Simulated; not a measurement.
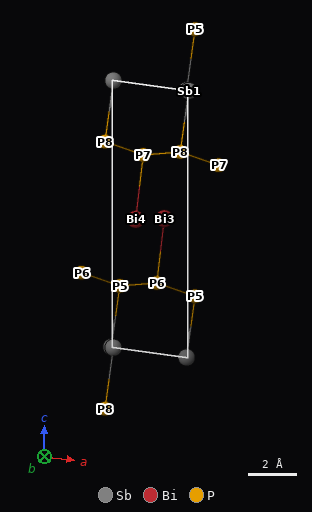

This is the input geometry for a relaxation of a crystal of BiSbP2 (a generated structure, set up in P-1) (coarse preliminary run). A ball-and-stick model of the cell of the calculation, seen along the b axis.

These are results of an electronic-structure code, DFT PBE, scalar-relativistic, plane waves, PAW, not measurements.

The input:
```yaml
crystal:
  lattice:
    - [3.2143211321, 0.0, 0.0]
    - [-0.2912356288, 6.4372099601, 0.0]
    - [-1.4106701553, -2.8825929869, 11.1831453958]
  atoms:
    - { symbol: Sb, position: [0.013351836, 0.2542123574, 0.9994324464] }
    - { symbol: Sb, position: [0.986648164, 0.7457876426, 0.0005675536] }
    - { symbol: Bi, position: [0.6904768896, 0.7576467588, 0.5089944007] }
    - { symbol: Bi, position: [0.3095231104, 0.2423532412, 0.4910055993] }
    - { symbol: P, position: [0.0979449495, 0.8555534726, 0.2336990646] }
    - { symbol: P, position: [0.589848939, 0.6380883978, 0.2638417147] }
    - { symbol: P, position: [0.410151061, 0.3619116022, 0.7361582853] }
    - { symbol: P, position: [0.9020550505, 0.1444465274, 0.7663009354] }
basis:
  ecutwfc: 420
kpoints:
  mp_grid: { grid: [6, 4, 2] }
hamiltonian:
  xc: pbe
scf:
  occupations: { method: gaussian, width: 0.1 }
  lower_state_search: "off"
output:
  forces: true
  stress: true
  eigenvalues: true
relax:
  adjacent_minimum: "off"
  f_tol: 0.04
  max_steps: 70
  cell: { stress_tol: 0.4 }
```

Launched with:
```bash
dft run input.yaml --threads 1 --pin off --max-ram 2048MiB --backend cpu --events-out ev --progress --plain --runs-dir out
```

What does the optimiser find from here?

The largest moves relative to the cell, 0.30 Å, are those of Bi3 and Bi4. Bi3 goes roughly along −a. By element the largest moves are Bi 0.30 Å, P 0.17 Å, Sb 0.13 Å. The drawn cell changes as follows: a 3.214 → 3.219 Å (+0.1 %), b 6.444 → 6.575 Å (+2.0 %), c 11.635 → 11.599 Å (−0.3 %), α 104.0° → 104.5°, β 97.0° → 92.9°, γ 92.6° → 90.6°; the volume changes by +2.5 %. Near-neighbour distances that change, for instance: Bi3–P6 2.743 → 2.722 Å, P5–P6 2.211 → 2.217 Å, Sb1–P8 2.607 → 2.603 Å. The space group stays P-1 (No. 2). After 5 accepted moves (8 points after the start) the energy has fallen by 79.6 meV per cell of the calculation. Largest force component: 0.2 eV/Å at the start, 0.02 eV/Å at the end. Pressure: 0.05 GPa at the start and 0.03 GPa at the end. The line search rejected the trial steps at points 4, 6 of the run, counted from 0. At 1 point the geometry stayed and the basis and grid were re-selected for the new cell (energy shift of 1.5 meV per cell of the calculation at most each time). The run took 88 s on 1 thread of Intel(R) Xeon(R) 6975P-C (Granite Rapids) (shared host), peak memory 0.68 GiB.

History of the run:

```
step  E − E(0), meV/atom  largest force component, eV/Å  pressure, GPa  volume, Å³/atom                      note
   0                0.00                         0.1968           0.05           28.924                          
   1               -3.82                         0.1766          -0.02           29.019                          
   2               -6.97                         0.0583           0.07           29.107                          
   3               -8.75                         0.0547           0.18           29.440                          
   4               -7.84                         0.1549          -0.68           30.160                  rejected
   5               -9.32                         0.0794          -0.02           29.744                          
   6               -8.32                         0.1516          -0.18           29.968                  rejected
   7               -9.76                         0.0202           0.02           29.656                          
   8               -9.96                         0.0202           0.03           29.656  same geometry, new basis
```

Final geometry:

```xyz
8
Lattice="3.2154 0.0560 0.1338 -0.1791 6.5724 0.0036 -0.9960 -2.9427 11.1751" Properties=species:S:1:pos:R:3 pbc="T T T"
Sb    3.1581    1.8462    0.1447
Sb   -1.1178    1.8395   11.1677
Bi    1.2853    3.5003    5.7308
Bi    0.7549    0.1854    5.5817
P    -0.2241    4.8866    2.5912
P     1.3927    3.4299    3.0118
P     0.6475    0.2558    8.3006
P     2.2644   -1.2009    8.7212
```

After the run, drawn alike:

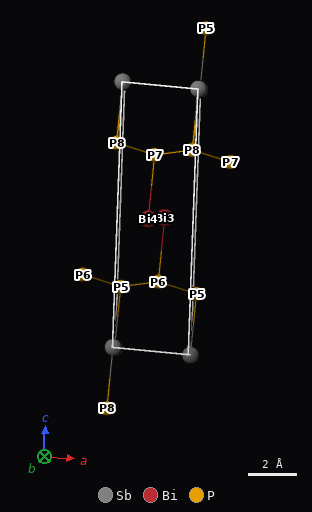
